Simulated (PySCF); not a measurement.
Run report: C2H4F2O, geometry relaxation

The run: geometry relaxation of C2H4F2O (2,2-difluoroethanol). Method and program: PBE0-D3(BJ)/def2-SVP geometry optimisation, gas phase (PySCF 2.14.0).

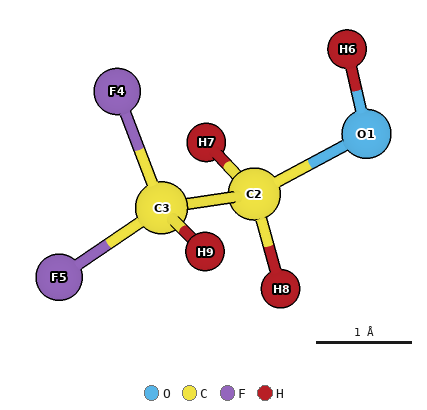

Figure 1. The starting structure (ball-and-stick view, seen at a tilt; atoms are numbered from 1 in the order of the input). Bond lengths as drawn: C–C 1.53 Å, C–F 1.35 to 1.36 Å, C–H 1.09 to 1.10 Å, C–O 1.40 Å and H–O 0.97 Å.

Key numbers

```tsv
quantity	value
outcome	converged
total energy	−352.893838 hartree
dipole moment	0.41 D
point group	C1
hardware	1 CPU thread, shared host
wall time	21 s
peak memory	0.39 GiB
```

The input
```
{"job": {"xc": "PBE0", "basis": "def2-SVP", "d3": "d3bj", "grid": 1, "kind": "geom"}, "charge": 0, "multiplicity": 1}
O      1.463010    -0.008084     0.689233
C      0.545868    -0.346994    -0.309554
C     -0.879880     0.046347     0.087527
F     -0.994907     1.401016     0.103539
F     -1.774022    -0.405021    -0.819135
H      1.461162     0.949548     0.812823
H      0.784598     0.132201    -1.269214
H      0.589274    -1.431977    -0.427668
H     -1.167978    -0.325049     1.082091
```

The first line tells a small driver script what to run in PySCF; the rest is the geometry in Å.

Command:
```bash
OMP_NUM_THREADS=1 python <driver script> task.json out
```

Log
```
step   0  E = -352.89267923  max force = 0.012755
step   1  E = -352.89313656  max force = 0.013876
step   2  E = -352.89375342  max force = 0.003512
step   3  E = -352.89382686  max force = 0.001239
step   4  E = -352.89383752  max force = 0.000422
optimisation converged
```

Trajectory as extended XYZ (Å, eV, eV/Å), 5 frames, from step=0 to step=4
```
9
Properties=species:S:1:pos:R:3:forces:R:3 step=0 energy=-9602.69892
O     1.4630   -0.0081    0.6892   -0.0396   0.0357   0.1001
C     0.5459   -0.3470   -0.3095   -0.3458   0.4648   0.6559
C    -0.8799    0.0464    0.0875    0.0959   0.0881  -0.4446
F    -0.9949    1.4010    0.1035    0.2585  -0.0319   0.1269
F    -1.7740   -0.4050   -0.8191    0.1855  -0.1356  -0.0047
H     1.4612    0.9496    0.8128   -0.0861  -0.0877  -0.1302
H     0.7846    0.1322   -1.2692   -0.1043   0.0159  -0.3136
H     0.5893   -1.4320   -0.4277   -0.0519  -0.2471  -0.1238
H    -1.1680   -0.3251    1.0821    0.0879  -0.1021   0.1340
9
Properties=species:S:1:pos:R:3:forces:R:3 step=1 energy=-9602.71136
O     1.3051   -0.8919    0.0605    0.0054  -0.1059  -0.0592
C     0.0423   -0.5518   -0.4376    0.7135  -0.1707  -0.2605
C    -0.5628    0.5225    0.4224   -0.0171  -0.0153   0.2127
F     0.2808    1.5947    0.4432   -0.1280  -0.1100  -0.1360
F    -1.7430    0.9161   -0.0828   -0.1451   0.1222   0.0074
H     1.8647   -0.1090    0.0001   -0.0490   0.0142   0.0223
H     0.0890   -0.1926   -1.4880   -0.1224   0.0855   0.1204
H    -0.5611   -1.4723   -0.4423   -0.1771   0.1587   0.1460
H    -0.6909    0.1943    1.4702   -0.0801   0.0213  -0.0530
9
Properties=species:S:1:pos:R:3:forces:R:3 step=2 energy=-9602.72815
O     1.3234   -0.9094    0.0459   -0.1806   0.0393  -0.1031
C     0.0619   -0.5498   -0.4400    0.1723  -0.1294   0.0188
C    -0.5648    0.5169    0.4250    0.1153   0.0820   0.0321
F     0.2610    1.5989    0.4250   -0.0037   0.0142   0.0244
F    -1.7527    0.9041   -0.0753   -0.0562  -0.0588  -0.0327
H     1.8817   -0.1251    0.0013    0.0049   0.0267   0.0235
H     0.0824   -0.1716   -1.4816   -0.0044   0.0219   0.0245
H    -0.5716   -1.4484   -0.4272   -0.0416   0.0007   0.0109
H    -0.6971    0.1945    1.4726   -0.0060   0.0032   0.0015
9
Properties=species:S:1:pos:R:3:forces:R:3 step=3 energy=-9602.73015
O     1.3228   -0.9137    0.0393   -0.0317   0.0165  -0.0584
C     0.0653   -0.5513   -0.4409    0.0185  -0.0145   0.0637
C    -0.5594    0.5176    0.4253    0.0369   0.0207  -0.0015
F     0.2592    1.6050    0.4237   -0.0211  -0.0206   0.0048
F    -1.7516    0.8909   -0.0786   -0.0236  -0.0071  -0.0087
H     1.8785   -0.1264    0.0078    0.0090  -0.0004   0.0202
H     0.0805   -0.1655   -1.4790    0.0056  -0.0020  -0.0220
H    -0.5780   -1.4436   -0.4250   -0.0052   0.0001  -0.0073
H    -0.6931    0.1971    1.4731    0.0115   0.0073   0.0092
9
Properties=species:S:1:pos:R:3:forces:R:3 step=4 energy=-9602.73044
O     1.3230   -0.9159    0.0340    0.0140  -0.0023  -0.0148
C     0.0659   -0.5511   -0.4408   -0.0113   0.0167   0.0217
C    -0.5583    0.5181    0.4257    0.0082  -0.0007  -0.0101
F     0.2567    1.6070    0.4225   -0.0052  -0.0026  -0.0048
F    -1.7525    0.8864   -0.0795   -0.0018  -0.0042   0.0123
H     1.8794   -0.1285    0.0137   -0.0063  -0.0010   0.0072
H     0.0796   -0.1639   -1.4791   -0.0017  -0.0052  -0.0088
H    -0.5797   -1.4420   -0.4255    0.0031  -0.0002  -0.0044
H    -0.6899    0.1999    1.4747    0.0009  -0.0005   0.0018
```

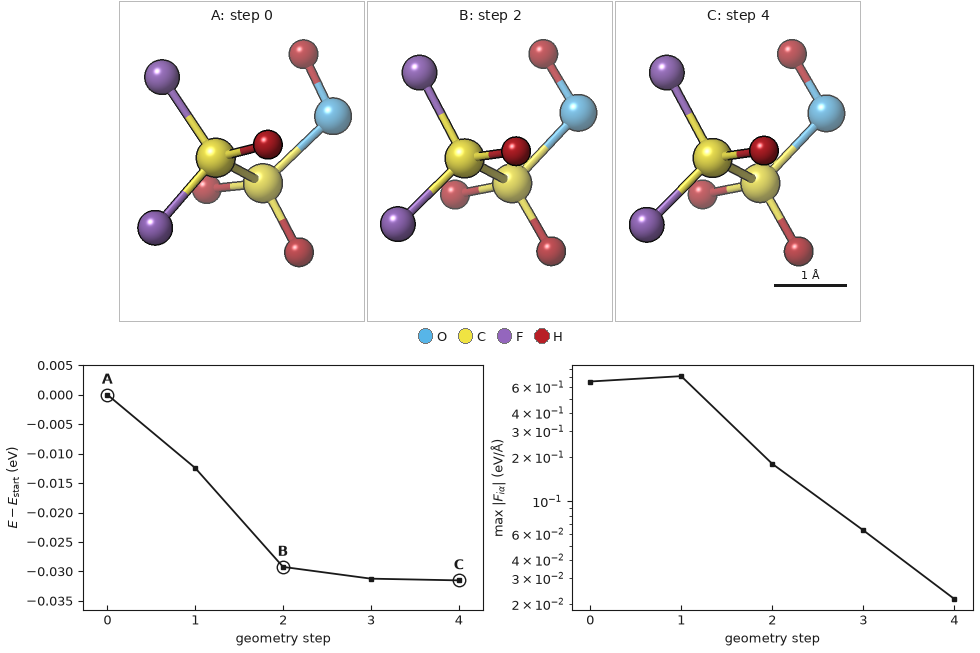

Figure 2. Frames of the relaxation (ball-and-stick view, seen at a tilt) above the curves, on which the letters mark them (steps are counted from 0).

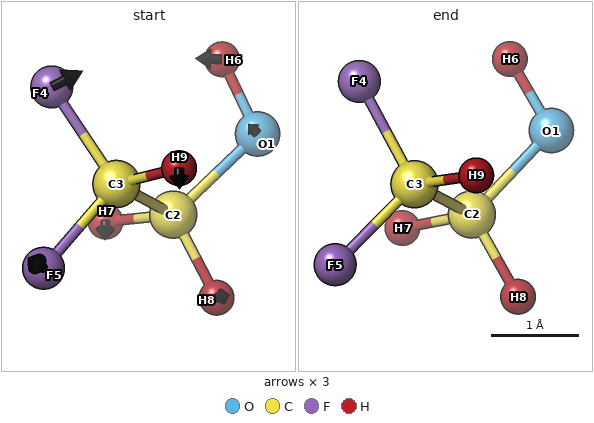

Figure 3. Before (left) and after (right) the relaxation, at one scale (ball-and-stick view, seen at a tilt). The black arrows give the displacements, magnified 3 times. The energy falls by 0.032 eV in 4 geometry steps. The largest force component goes from 0.66 to 0.022 eV/Å. The atom that moves furthest after the best rigid fit is F4 (0.14 Å). By element the largest moves are F 0.14 Å, H 0.11 Å, O 0.06 Å, C 0.03 Å. Among the contacts that change: C2–C3 1.531 → 1.511 Å, C2–H7 1.099 → 1.108 Å, C2–H8 1.092 → 1.100 Å, O1–C2 1.398 → 1.392 Å. (Atoms are counted from 1 in the order of the input.)

Hardware: one thread of Arm Neoverse N1. The machine was shared with other jobs.
